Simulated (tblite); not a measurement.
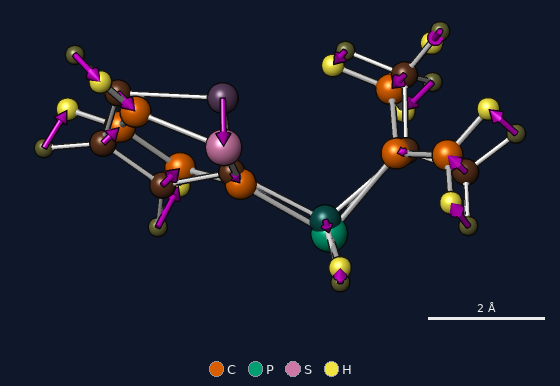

This is a relaxation of C$_{7}$H$_{9}$PS. The starting structure is drawn faded, the final one solid; purple arrows show the displacements, at their true length. The two geometries are superimposed by the best rigid fit.

The picture is a ball-and-stick view, seen at a tilt.

Method: GFN2-xTB geometry optimisation, gas phase (tblite 0.8.0). 

### Describe the change and its energy.

Over 129 geometry steps the energy falls by 126.0 kJ/mol. The largest move after the best rigid fit is that of an H atom, 0.92 Å. By element the largest moves are H 0.92 Å, S 0.88 Å, C 0.51 Å, P 0.27 Å. Among the contacts that change: C–S 1.882 → 1.716 Å, C–S 1.862 → 1.741 Å, C–C 1.337 → 1.411 Å, H–P 1.447 → 1.399 Å. Among the angles between lasting bonds that change: C–P–H 111.0° → 95.3°, C–P–C 110.5° → 97.7°, C–P–H 107.5° → 94.8°. Among other motions, torsion angles change about C–P by about 35°, C–C by about 25°.
